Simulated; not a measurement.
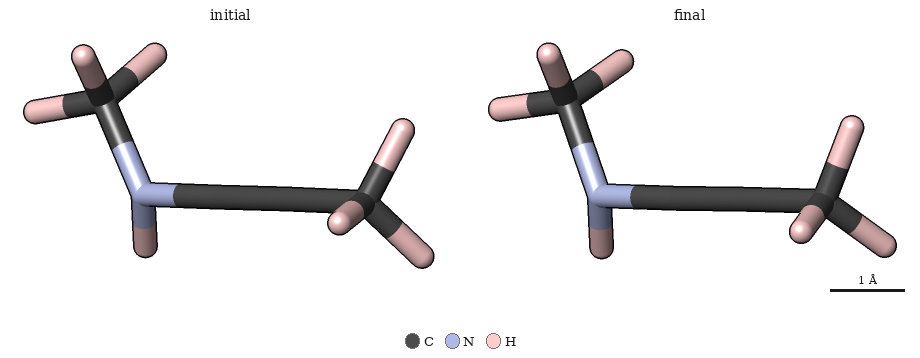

The structure of C4H7N before (left) and after (right) a relaxation, at one scale.

A stick model, seen from a free direction.

The start comes from PBE-D4/def2-SVP.

The calculation used RKS PBE0-D4/def2-TZVP.

The input:
```yaml
crystal:
  periodic: [false, false, false]
  atoms:
    - {symbol: C, position_ang: [-2.460147, -0.554934, 0.707630]}
    - {symbol: C, position_ang: [-1.043895, -0.244970, 0.555213]}
    - {symbol: C, position_ang: [0.153267, 0.006681, 0.440614]}
    - {symbol: N, position_ang: [1.476494, 0.233189, 0.300177]}
    - {symbol: C, position_ang: [2.045254, 0.369921, -1.034889]}
    - {symbol: H, position_ang: [-2.920534, 0.059664, 1.511039]}
    - {symbol: H, position_ang: [-3.028542, -0.335822, -0.222106]}
    - {symbol: H, position_ang: [-2.645893, -1.621325, 0.964402]}
    - {symbol: H, position_ang: [1.878484, 0.864134, 0.999104]}
    - {symbol: H, position_ang: [3.150175, 0.410828, -0.960267]}
    - {symbol: H, position_ang: [1.693929, 1.275628, -1.585245]}
    - {symbol: H, position_ang: [1.778307, -0.518194, -1.641673]}
basis:
  gaussian: {orbitals: def2-TZVP}
hamiltonian: {xc: pbe0, dispersion: d4}
relax: {f_tol: 0.005, max_steps: 150}
```

Command:
```bash
dft run in.yaml --threads 4 --pin off --events-out ev --progress --plain --max-ram 10444MiB
```

### Summarise the run.

H6 moves most after the best rigid fit: 0.19 Å. Largest moves by element: H 0.19 Å, N 0.08 Å, C 0.05 Å. Among the contacts that change: C2–C3 1.229 → 1.205 Å, C5–H11 1.117 → 1.097 Å, C1–H6 1.111 → 1.094 Å, N4–H9 1.024 → 1.009 Å. Bond angles that change, for instance: C3–N4–C5 119.6° → 117.5°. The energy falls by 0.076 eV in 17 accepted moves (20 points after the start). The largest force component goes from 2 to 0.0011 eV/Å. The line search rejected the trial steps at points 3, 6, 15 of the run, counted from 0. The forces were under the threshold at step 8 (counted from 0), but the run went on from there.

Cost: the PBE0-D4/def2-TZVP relaxation behind this (12 atoms in its input) took 42 s (wall time) on 4 threads of Arm Neoverse V2. The host was shared with other jobs. The program was a development build.
